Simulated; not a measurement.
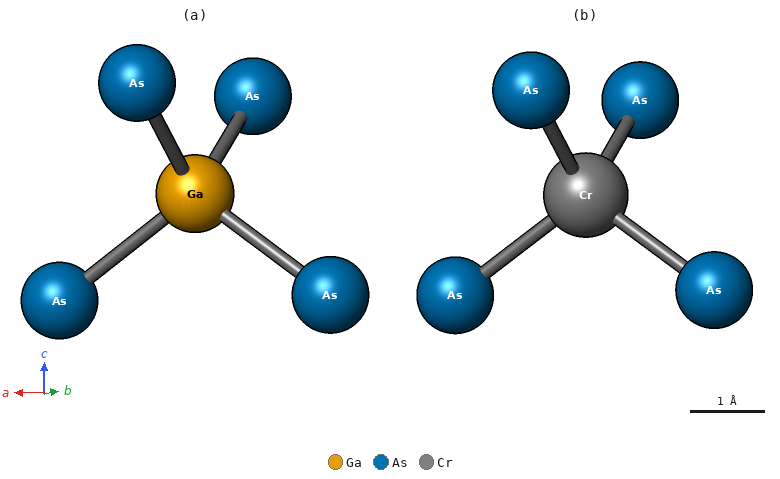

Left: perfect GaAs. Right: the same region with one point defect, after relaxing the atoms in a supercell of 128 sites. Style: ball-and-stick. Shown: the atoms within 3.3 Å of one point, from a free direction.

The calculation used DFT, PBEsol, PAW, plane waves. Set-up: plane-wave cutoff 420 eV; k-point mesh 1 × 1 × 1; mesh shifted by (0.25, 0.25, 0.25); no spin polarisation. Fermi-Dirac smearing of 0.01 eV. A uniform background neutralises the charged cell. The axes drawn are those of the host's conventional cell.

What kind of defect was made?

A gallium atom is replaced by chromium.

The charge state of the cell is +1.

What does the relaxation do around it?

In the host the Ga atom has 4 As at 2.45 Å; the Cr atom ends with 4 As at 2.32 to 2.33 Å. Of the host's atoms, an arsenic atom moves furthest from its site, by 0.17 Å.

Limits of the set-up: an element that often carries a moment was run without spin polarisation; the cell is charged, on a uniform background, and energies carry no finite-size correction.

The PBEsol relaxation behind this (128 atoms in its input) needed 28 s (wall time) on one NVIDIA GB300 GPU, with 8 threads of Arm Neoverse V2. The machine was shared, so the time is rough. The program was a development build.
